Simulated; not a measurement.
Run report: CFSi, geometry relaxation

The run: geometry relaxation of CFSi, multiplicity 2. Method and program: UHF-MP2, frozen core/def2-TZVPP.

Figures and captions count atoms from 1; the log counts them from 0 in places.

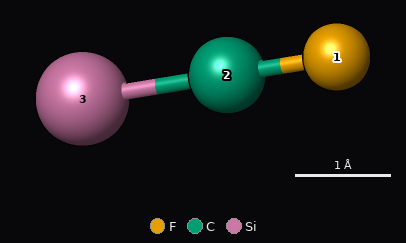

*The structure as given in the input (ball-and-stick view, seen at a tilt; atoms are numbered from 1 in the order of the input).*

Bond lengths as drawn: C–F 1.28 Å and C–Si 1.69 Å.

### The input
```yaml
crystal:
  periodic: [false, false, false]
  atoms:
    - { symbol: F, position_ang: [0.0, 0.0, -1.4128455] }
    - { symbol: C, position_ang: [0.0, 0.0, -0.13680087] }
    - { symbol: Si, position_ang: [0.0, 0.0, 1.54964639] }
magnetization:
  spin_polarized: true
  initial_magnetization: 1
basis:
  gaussian: { orbitals: def2-TZVPP }
correlation:
  method: mp2
scf:
  omitted_lower_state_checks: [cluster_reference]
relax:
  f_tol: 0.002
  max_steps: 40
```

Hardware: 2 threads of Intel Xeon (Sapphire Rapids), 64 GiB of memory available, shared host.

Command:
```bash
dft run input.yaml --threads 2 --pin off --max-ram 5120MiB --backend cpu --events-out ev --progress --plain --runs-dir out
```

### The program's output
```
The last accepted step is kept in [file] (removed where the run ends without a failure and the disk answers)
Engine: dft, x86_64-unknown-linux-gnu
Functional definition: HF
  exchange = exact_x
  correlation = 0
these checks for a lower state are left out or cut short: cluster_reference
722 factors; integrals over basis functions are off by at most 3.9e-4 eV
mean field evaluation 1: about -11595.2658 eV, gradient 1.2e1 eV
mean field evaluation 2: about -11595.2669 eV, gradient 1.2e1 eV
mean field evaluation 4: about -11596.2948 eV, gradient 2.6e0 eV
mean field evaluation 8: about -11596.3764 eV, gradient 3.6e-1 eV
mean field evaluation 16: about -11596.4875 eV, gradient 2.6e-2 eV
mean field evaluation 32: about -11596.4786 eV, gradient 6.7e-1 eV
mean field -11596.48751821 eV, -426.1630559126 hartree, gradient 1.5e-6 eV, S^2 1.102882; 6 other end points of the search recorded, 0 dependent functions left out
7 core orbitals not correlated: weight in the atoms' cores, before any rotation towards them, 1.000 or more for the frozen orbitals, at most 0.000 for the correlated occupied ones
reference -11596.48751821 eV, -426.1630559126 hartree; 8, 7 occupied and 89, 90 virtual orbitals, 722 factors
second order -12.24592258 eV of doubles, -0.00000000 eV of singles
the calculation of the forces begins
mean field evaluation 64: about -11596.4875 eV, gradient 1.5e-6 eV
relax step   1: F+E_penalty+E_count = -11608.73344079 eV  Δ(F+E_penalty+E_count) = +0.000e0 eV  max|allowed force component| = 2.326e0 eV/Å  Δτ_max = 0.0000 Å  (264 SCF iters, accepted)
these checks for a lower state are left out or cut short: starts, cluster_reference, orbital_swaps, neighbouring_geometries, increment
722 factors; integrals over basis functions are off by at most 3.8e-4 eV
mean field -11596.45322207 eV, -426.1617955527 hartree, gradient 2.4e-6 eV, S^2 1.016494; 0 other end points of the search recorded, 0 dependent functions left out
7 core orbitals not correlated: weight in the atoms' cores, before any rotation towards them, 1.000 or more for the frozen orbitals, at most 0.000 for the correlated occupied ones
reference -11596.45322207 eV, -426.1617955527 hartree; 8, 7 occupied and 89, 90 virtual orbitals, 722 factors
second order -12.34972541 eV of doubles, -0.00000000 eV of singles
the calculation of the forces begins
relax step   2: F+E_penalty+E_count = -11608.80294747 eV  Δ(F+E_penalty+E_count) = -6.951e-2 eV  max|allowed force component| = 1.604e0 eV/Å  Δτ_max = 0.0235 Å  (49 SCF iters, accepted)
these checks for a lower state are left out or cut short: starts, cluster_reference, orbital_swaps, neighbouring_geometries, increment
722 factors; integrals over basis functions are off by at most 3.6e-4 eV
mean field -11596.25623479 eV, -426.1545564039 hartree, gradient 2.0e-6 eV, S^2 0.842395; 0 other end points of the search recorded, 0 dependent functions left out
7 core orbitals not correlated: weight in the atoms' cores, before any rotation towards them, 1.000 or more for the frozen orbitals, at most 0.000 for the correlated occupied ones
reference -11596.25623479 eV, -426.1545564039 hartree; 8, 7 occupied and 89, 90 virtual orbitals, 722 factors
second order -12.54351279 eV of doubles, -0.00000000 eV of singles
the calculation of the forces begins
relax step   3: F+E_penalty+E_count = -11608.79974758 eV  Δ(F+E_penalty+E_count) = +3.200e-3 eV  max|allowed force component| = 2.611e0 eV/Å  Δτ_max = 0.0468 Å  (60 SCF iters, rejected (line search))
these checks for a lower state are left out or cut short: starts, cluster_reference, orbital_swaps, neighbouring_geometries, increment
722 factors; integrals over basis functions are off by at most 4.3e-4 eV
mean field evaluation 96: about -11596.3503 eV, gradient 7.4e-5 eV
mean field -11596.35029724 eV, -426.1580131351 hartree, gradient 2.3e-6 eV, S^2 0.921889; 0 other end points of the search recorded, 0 dependent functions left out
7 core orbitals not correlated: weight in the atoms' cores, before any rotation towards them, 1.000 or more for the frozen orbitals, at most 0.000 for the correlated occupied ones
reference -11596.35029724 eV, -426.1580131351 hartree; 8, 7 occupied and 89, 90 virtual orbitals, 722 factors
second order -12.47655715 eV of doubles, -0.00000000 eV of singles
the calculation of the forces begins
relax step   4: F+E_penalty+E_count = -11608.82685439 eV  Δ(F+E_penalty+E_count) = -2.391e-2 eV  max|allowed force component| = 9.927e-1 eV/Å  Δτ_max = 0.0202 Å  (54 SCF iters, accepted)
these checks for a lower state are left out or cut short: starts, cluster_reference, orbital_swaps, neighbouring_geometries, increment
722 factors; integrals over basis functions are off by at most 3.7e-4 eV
mean field -11596.36923850 eV, -426.1587092136 hartree, gradient 2.1e-6 eV, S^2 0.916056; 0 other end points of the search recorded, 0 dependent functions left out
7 core orbitals not correlated: weight in the atoms' cores, before any rotation towards them, 1.000 or more for the frozen orbitals, at most 0.000 for the correlated occupied ones
reference -11596.36923850 eV, -426.1587092136 hartree; 8, 7 occupied and 89, 90 virtual orbitals, 722 factors
second order -12.46841619 eV of doubles, -0.00000000 eV of singles
the calculation of the forces begins
relax step   5: F+E_penalty+E_count = -11608.83765469 eV  Δ(F+E_penalty+E_count) = -1.080e-2 eV  max|allowed force component| = 4.018e-2 eV/Å  Δτ_max = 0.0139 Å  (49 SCF iters, accepted)
these checks for a lower state are left out or cut short: starts, cluster_reference, orbital_swaps, neighbouring_geometries, increment
722 factors; integrals over basis functions are off by at most 3.6e-4 eV
mean field -11596.37007730 eV, -426.1587400389 hartree, gradient 1.6e-6 eV, S^2 0.915180; 0 other end points of the search recorded, 0 dependent functions left out
7 core orbitals not correlated: weight in the atoms' cores, before any rotation towards them, 1.000 or more for the frozen orbitals, at most 0.000 for the correlated occupied ones
reference -11596.37007730 eV, -426.1587400389 hartree; 8, 7 occupied and 89, 90 virtual orbitals, 722 factors
second order -12.46750951 eV of doubles, -0.00000000 eV of singles
the calculation of the forces begins
relax step   6: F+E_penalty+E_count = -11608.83758681 eV  Δ(F+E_penalty+E_count) = +6.788e-5 eV  max|allowed force component| = 9.648e-2 eV/Å  Δτ_max = 0.0018 Å  (49 SCF iters, rejected (line search))
these checks for a lower state are left out or cut short: starts, cluster_reference, orbital_swaps, neighbouring_geometries, increment
722 factors; integrals over basis functions are off by at most 3.7e-4 eV
mean field evaluation 128: about -11596.3689 eV, gradient 1.9e-6 eV
mean field -11596.36885190 eV, -426.1586950063 hartree, gradient 1.9e-6 eV, S^2 0.915188; 0 other end points of the search recorded, 0 dependent functions left out
7 core orbitals not correlated: weight in the atoms' cores, before any rotation towards them, 1.000 or more for the frozen orbitals, at most 0.000 for the correlated occupied ones
reference -11596.36885190 eV, -426.1586950063 hartree; 8, 7 occupied and 89, 90 virtual orbitals, 722 factors
second order -12.46882139 eV of doubles, -0.00000000 eV of singles
the calculation of the forces begins
relax step   7: F+E_penalty+E_count = -11608.83767329 eV  Δ(F+E_penalty+E_count) = -1.860e-5 eV  max|allowed force component| = 2.475e-4 eV/Å  Δτ_max = 0.0006 Å  (41 SCF iters, accepted)
these checks for a lower state are left out or cut short: cluster_reference
722 factors; integrals over basis functions are off by at most 3.7e-4 eV
mean field evaluation 160: about -11596.2110 eV, gradient 9.3e-1 eV
```

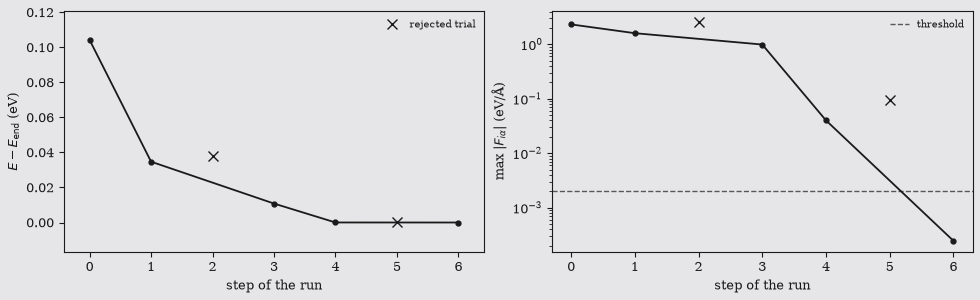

*Progress of the relaxation, step by step (the first geometry is step 0 here and step 1 in the log).*

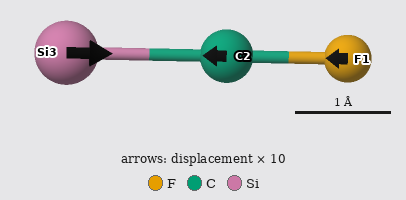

*The starting structure with the displacements as black arrows, magnified 10 times (ball-and-stick view, seen at a tilt). The two geometries are laid on each other by the best rigid fit.*

The energy falls by 0.104 eV in 6 geometry steps. Largest force component: 2.3 eV/Å at the start, 0.00025 eV/Å at the end. The line search rejected the trial steps at points 2, 5 (counted from 0) and went back. The atom that moves furthest after the best rigid fit is Si3 (0.049 Å). By element the largest moves are Si 0.049 Å, C 0.026 Å, F 0.023 Å. Distances before and after: C2–Si3 1.686 → 1.612 Å. (Atoms are counted from 1 in the order of the input.)

```
mean field -11596.36885190 eV, -426.1586950063 hartree, gradient 1.9e-6 eV, S^2 0.915188; 8 other end points of the search recorded, 0 dependent functions left out
7 core orbitals not correlated: weight in the atoms' cores, before any rotation towards them, 1.000 or more for the frozen orbitals, at most 0.000 for the correlated occupied ones
reference -11596.36885190 eV, -426.1586950063 hartree; 8, 7 occupied and 89, 90 virtual orbitals, 722 factors
second order -12.46882139 eV of doubles, -0.00000000 eV of singles
the calculation of the forces begins
Total energy: -11608.83767329 eV, -426.6169157406 hartree
Atom 0 at    -0.000000    -0.000000    -1.389510 Å, force    -0.000000    -0.000000     0.000051 eV/Å
Atom 1 at     0.000000     0.000000    -0.111242 Å, force     0.000000    -0.000000    -0.000247 eV/Å
Atom 2 at    -0.000000    -0.000000     1.500752 Å, force    -0.000000     0.000000     0.000197 eV/Å
Dipole moment:    -0.000000     0.000000     0.229588 e Å
Checks for a lower state left out: cluster_reference
```

### Trajectory as extended XYZ (Å, eV, eV/Å), 7 frames, from step=1 to step=7
```
3
Properties=species:S:1:pos:R:3:forces:R:3 step=1 energy=-11608.73344
F     0.0000    0.0000   -1.4128    0.0000   0.0000  -0.0257
C     0.0000    0.0000   -0.1368    0.0000   0.0000   2.3259
Si    0.0000    0.0000    1.5496    0.0000   0.0000  -2.3001
3
Properties=species:S:1:pos:R:3:forces:R:3 step=2 energy=-11608.80295
F     0.0000    0.0000   -1.4013    0.0000   0.0000  -0.0373
C     0.0000    0.0000   -0.1249    0.0000   0.0000   1.6045
Si    0.0000    0.0000    1.5262    0.0000   0.0000  -1.5672
3
Properties=species:S:1:pos:R:3:forces:R:3 step=3 energy=-11608.79975 accepted=F
F     0.0000    0.0000   -1.3787    0.0000   0.0000  -0.0732
C     0.0000    0.0000   -0.1007    0.0000   0.0000  -2.5376
Si    0.0000    0.0000    1.4794    0.0000   0.0000   2.6107
3
Properties=species:S:1:pos:R:3:forces:R:3 step=4 energy=-11608.82685
F     0.0000    0.0000   -1.4041    0.0000   0.0000   0.9927
C     0.0000    0.0000   -0.1047    0.0000   0.0000  -0.8772
Si    0.0000    0.0000    1.5088    0.0000   0.0000  -0.1155
3
Properties=species:S:1:pos:R:3:forces:R:3 step=5 energy=-11608.83765
F     0.0000    0.0000   -1.3901    0.0000   0.0000   0.0402
C     0.0000    0.0000   -0.1111    0.0000   0.0000  -0.0217
Si    0.0000    0.0000    1.5012    0.0000   0.0000  -0.0185
3
Properties=species:S:1:pos:R:3:forces:R:3 step=6 energy=-11608.83759 accepted=F
F     0.0000    0.0000   -1.3883    0.0000   0.0000  -0.0936
C     0.0000    0.0000   -0.1119    0.0000   0.0000   0.0965
Si    0.0000    0.0000    1.5002    0.0000   0.0000  -0.0029
3
Properties=species:S:1:pos:R:3:forces:R:3 step=7 energy=-11608.83767
F     0.0000    0.0000   -1.3895    0.0000   0.0000   0.0001
C     0.0000    0.0000   -0.1112    0.0000   0.0000  -0.0002
Si    0.0000    0.0000    1.5008    0.0000   0.0000   0.0002
```

### Key numbers

| quantity | value |
| --- | --- |
| outcome | converged |
| total energy | −11608.8377 eV |
| mean-field energy | −11596.3689 eV |
| ⟨S²⟩ | 0.915 |
| SCF solution under orbital rotations | stable |
| largest force (length of the vector) at the end | under 0.001 eV/Å |
| wall time | 17 s (CPU time 33 s) |
| peak memory | 0.26 GiB |

### Remarks

⟨S²⟩ is 0.92 against 0.75 for a pure state: the solution is spin-contaminated.
